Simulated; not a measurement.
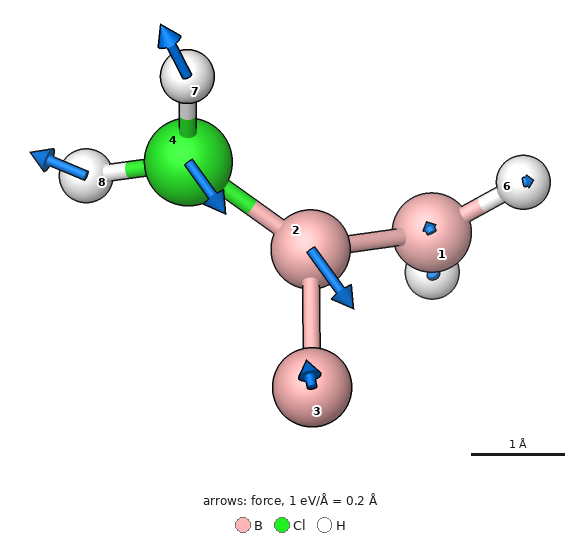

Starting geometry of B3H4Cl with the computed forces as blue arrows. The picture is a ball-and-stick view, seen at a tilt.

Theory: RKS PBE-D4/def2-SVP.

The input:
```yaml
crystal:
  periodic: [false, false, false]
  atoms:
    - {symbol: B, position_ang: [-0.390070, 1.366310, -0.579234]}
    - {symbol: B, position_ang: [-0.215273, -0.243035, -0.240315]}
    - {symbol: B, position_ang: [-1.163011, -1.312806, -1.298101]}
    - {symbol: Cl, position_ang: [0.677389, -1.042099, 0.899892]}
    - {symbol: H, position_ang: [-1.251551, 2.020481, -0.064856]}
    - {symbol: H, position_ang: [0.323287, 1.918597, -1.367052]}
    - {symbol: H, position_ang: [1.918639, -1.447090, 0.646551]}
    - {symbol: H, position_ang: [0.173930, -1.329188, 2.096975]}
basis:
  gaussian: {orbitals: def2-SVP}
hamiltonian: {xc: pbe, dispersion: d4}
relax: {f_tol: 0.03, max_steps: 250}
```

Command:
```bash
dft run in.yaml --threads 2 --pin off --events-out ev --progress --plain --max-ram 4352MiB
```

### What follows when this structure is relaxed?

It isn't relaxed: the largest force vector, on B2, is 4.09 eV/Å. The final displacements run against the starting forces (cosine between the two patterns −0.38). Over 57 accepted moves (60 points after the start) the energy falls by 921.0 kJ/mol. The largest force component goes from 3.4 to 0.023 eV/Å. The line search rejected the trial steps at points 22, 51, 54 of the run, counted from 0. H8 moves most after the best rigid fit: 2.80 Å. By element the largest moves are H 2.80 Å, B 1.53 Å, Cl 1.31 Å. Among the contacts that change: B1–H8 3.840 → 1.398 Å, B3–H5 3.555 → 1.201 Å, Cl4–H8 1.330 → 2.875 Å, B1–H5 1.198 → 2.636 Å. New bonds form: B1–B3 (2.88 → 1.69 Å), B1–H8 (3.84 → 1.40 Å), B3–H5 (3.56 → 1.20 Å). Bonds break: B1–H5 (1.20 → 2.64 Å), B2–Cl4 (1.65 → 2.54 Å), Cl4–H8 (1.33 → 2.87 Å). Bond angles that change, for instance: B1–B2–B3 114.0° → 66.2°, B2–B1–H6 121.4° → 158.1°. Cost: 78 s on 2 threads of Arm Neoverse V1 (shared host).
